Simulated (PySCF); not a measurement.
# SiH2: frequency calculation

SiH2, computed with RKS PBE0-D4/def2-TZVP, density fitting (PySCF 2.14.0).

The geometry comes from this level: PBE0-D4/def2-TZVP.

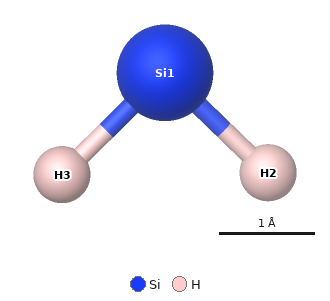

The structure as given in the input (ball-and-stick view, seen on its broad side; atoms are numbered from 1 in the order of the input). Bond lengths as drawn: H–Si 1.53 Å.

Results in brief:

- outcome: converged
- total energy: −7904.5489 eV
- hardware: 4 threads of Arm Neoverse V2, 23 GiB of memory available, shared host
- wall time: 4.1 s (CPU time 12 s)
- peak memory: 0.64 GiB

Input:
```python
import json, numpy as np
from pyscf import gto, scf, dft, mp, cc
EV, BOHR = 27.211386245988, 0.529177210903
mol = gto.M(atom="""
Si -1.673627 1.459761 0.765273
H -0.649110 2.589465 0.727888
H -0.922523 0.774816 1.902793
""", basis="def2-tzvp", charge=0, spin=0, max_memory=8670, verbose=0)
def mean_field(mol, dm=None):
    mf = dft.RKS(mol, xc="pbe0").density_fit()
    mf.conv_tol = 1e-9; mf.grids.level = 4
    mf.kernel(dm0=dm)
    if not mf.converged: mf = mf.newton().run(mf.mo_coeff, mf.mo_occ)
    assert mf.converged
    return mf
def d4(mol):
    from pyscf.dispersion.dftd4 import DFTD4Dispersion
    real = gto.M(atom=[(mol.atom_pure_symbol(i), mol.atom_coord(i)) for i in range(3)], unit='B', charge=mol.charge, spin=None, basis='def2-svp', verbose=0)
    r = DFTD4Dispersion(real, xc="pbe0", atm=True).get_dispersion(grad=True); return r["energy"], r["gradient"]
def energy_and_gradient(mol, dm=None):
    mf = mean_field(mol, dm); e, g = d4(mol)
    return mf, (mf.e_tot + e) * EV, (mf.nuc_grad_method().kernel()[:3] + g) * EV / BOHR
out = {}
from pyscf.hessian import thermo
mf = mean_field(mol); n = mol.natm; h = mf.Hessian().kernel(); x0 = mol.atom_coords()
for i in range(n):
    for a in range(3):
        g = []
        for s in (1, -1):
            x = x0.copy(); x[i, a] += s * 0.005; g.append(d4(mol.set_geom_(x, unit='B', inplace=False))[1])
        h[i, :, a, :] += (g[0] - g[1]) / 0.01
for i in range(n): h[i, i] -= h[i].sum(0)  # translational sum rule: the analytic Hessian lacks the grid's response
w = thermo.harmonic_analysis(mol, h, imaginary_freq=False)['freq_wavenumber']; r = w[w > 0] * 1.239842e-4; T = [298.15, 498.15, 698.15, 898.15]
print("Vibrations: " + " ".join(f"{a:.2f}" for a in w) + f" cm⁻¹, zero-point energy {r.sum() / 2:.6f} eV")
A = [r.sum() / 2 + 8.617333e-5 * t * np.log(1 - np.exp(-r / 8.617333e-5 / t)).sum() for t in T]
out.update(energy=(mf.e_tot + d4(mol)[0]) * EV, converged=True, hessian=(h.transpose(0, 2, 1, 3).reshape(3 * n, -1) * EV / BOHR**2).round(5).tolist(), temperatures=T, free_energy=A)
out['s2'] = mf.spin_square()[0]; out['nelec'] = mol.nelec
print(f"Total energy {out['energy']:.6f} eV, <S^2> {out['s2']:.4f}")
json.dump(out, open("out.json", "w"), default=float)
```

Command:
```bash
OMP_NUM_THREADS=4 python run.py
```

The program's output:
```
Vibrations: 1010.47 2046.82 2049.98 cm⁻¹, zero-point energy 0.316610 eV
Total energy -7904.548940 eV, <S^2> 0.0000
```

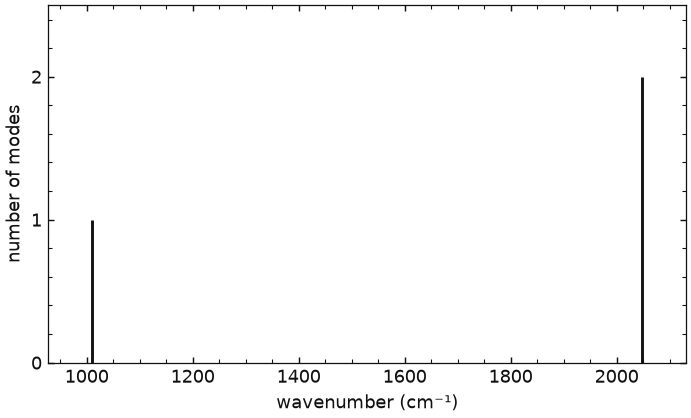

Harmonic vibrational wavenumbers from the force constants; neighbouring modes closer than 5 cm⁻¹ are counted in one stick. 3 modes from 1010 to 2050 cm⁻¹, none imaginary.
